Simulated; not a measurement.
**C2H9NSi: density, localisation and related maps**

Input file:

```
crystal:
  periodic: [false, false, false]
  atoms:
    - {symbol: Si, position_ang: [-0.435162, 0.153345, -0.039205]}
    - {symbol: C, position_ang: [0.764500, 1.255935, 0.870780]}
    - {symbol: C, position_ang: [-0.214897, -1.649288, 0.390964]}
    - {symbol: H, position_ang: [-1.819623, 0.551565, 0.377713]}
    - {symbol: N, position_ang: [-0.138765, 0.332782, -1.731977]}
    - {symbol: H, position_ang: [1.796898, 0.969489, 0.655756]}
    - {symbol: H, position_ang: [0.636145, 2.302944, 0.582691]}
    - {symbol: H, position_ang: [0.606324, 1.191393, 1.950462]}
    - {symbol: H, position_ang: [0.801014, -1.982434, 0.165028]}
    - {symbol: H, position_ang: [-0.910897, -2.277964, -0.171177]}
    - {symbol: H, position_ang: [-0.405154, -1.819194, 1.453867]}
    - {symbol: H, position_ang: [-0.598533, -0.288013, -2.379636]}
    - {symbol: H, position_ang: [-0.081650, 1.259338, -2.125068]}
basis:
  gaussian: {orbitals: def2-TZVPP}
hamiltonian: {xc: pbe0, dispersion: d4}
output: {orbitals: {seedname: orbitals}}
```

Run with:

```sh
dft run in.yaml --threads 4 --pin off --events-out ev --progress --plain --max-ram 9574MiB
```

The product side of a reaction path; geometry: PBE0-D4/def2-TZVP.

All numbers below come from RKS PBE0-D4/def2-TZVPP.

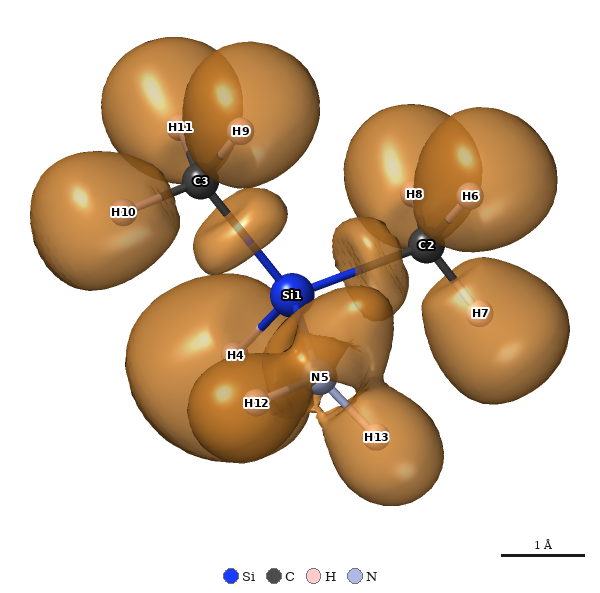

Figure 1. Isosurface of the electron localisation function at 0.8 (orange), seen at a tilt. Core shells and regions of very low density are left out.

Q: Where are the electrons localised?

A: The ELF exceeds this value in two regions between bonded C–Si atoms (shared pairs), seven regions around hydrogen nuclei and one joined region spread over several atoms (H, N), in which their bonds and any lone pairs are merged.


Si–N (1.73 Å): the ELF peaks at about 0.90 between the atoms; a polar covalent bond. C–Si (1.87 Å): the ELF peaks at about 0.95 between the atoms (a covalent bond).

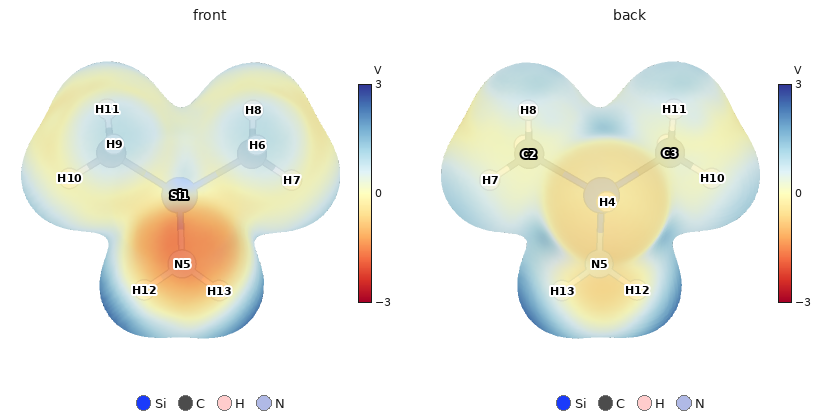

Figure 2. The electrostatic potential painted on the density surface at 0.004 e/bohr³, seen from the front and from behind; red is negative and blue positive.

Q: Where is the surface potential most negative and most positive?

A: The most negative region (about −1.6 V, or −37 kcal/mol for a unit charge) lies over N5, the most positive (about +2.3 V, or +53 kcal/mol for a unit charge) over H12 and H13. N5 is a likely acceptor of a hydrogen bond.

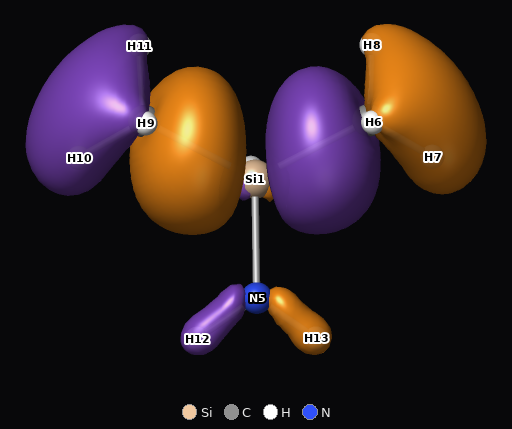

Figure 3. The HOMO−1 at ±0.1 Å⁻³ᐟ² (orange and purple are the two phases), seen across its widest extent.

Q: What is the character of this orbital?

A: Its weight (Hirshfeld) is mainly on C2 (about 25 %), C3 (about 25 %) and Si1 (about 25 %). Its energy is −8.61 eV.

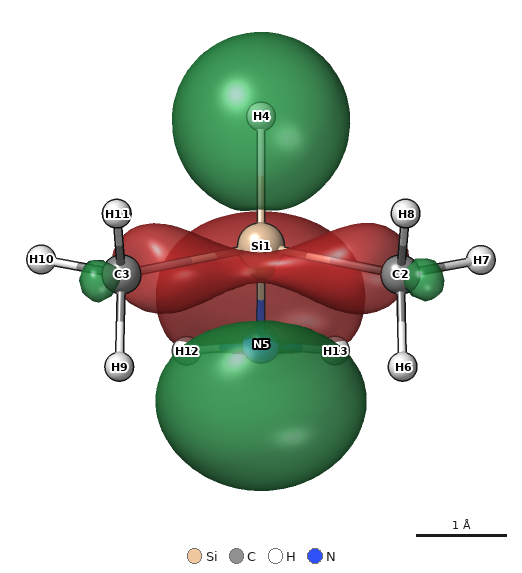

Figure 4. The HOMO at ±0.1 Å⁻³ᐟ² (green and red are the two phases), seen from one side.

Q: Where does this orbital lie, and at what energy?

A: Its weight (Hirshfeld) is mainly on N5 (about 60 %), Si1 (about 15 %) and H4 (about 10 %). Its energy is −7.12 eV.

Run time: a run of the PBE0-D4/def2-TZVPP calculation behind this (13 atoms in its input) took 2.7 s of wall time on 4 threads of Arm Neoverse V1. The host was shared with other jobs. The program was a development build.
